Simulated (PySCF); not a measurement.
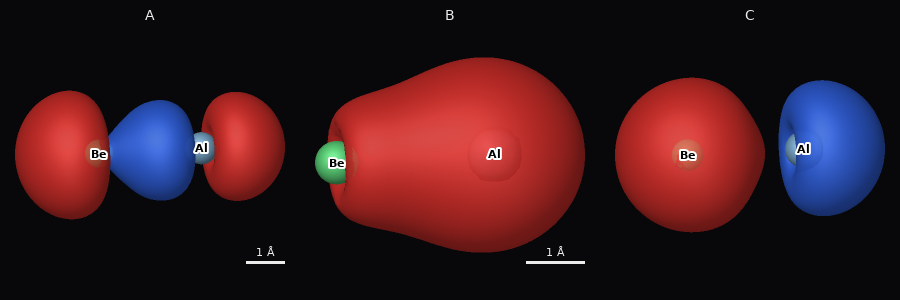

The picture shows: BeAl (charge +1). Three frontier orbitals, each drawn at the value that holds 80 % of its norm (red and blue are the two phases), in no order; of a degenerate pair one member is drawn.

Method: PBE0/def2-SVP, non-relativistic Hamiltonian with scalar-relativistic core potentials where named, at a bond length of 2.811 Å in PySCF 2.14.0.

Label each orbital by symmetry, say whether it is occupied, and order them by energy.

Answer. Orbital B: σ, occupied, −15.07 eV; mainly on Al (85 %).
Orbital C: σ, occupied, −11.64 eV; shared between the atoms (Be 60 %, Al 40 %).
Orbital A: σ, empty, −7.73 eV; shared between the atoms (Be 60 %, Al 40 %).
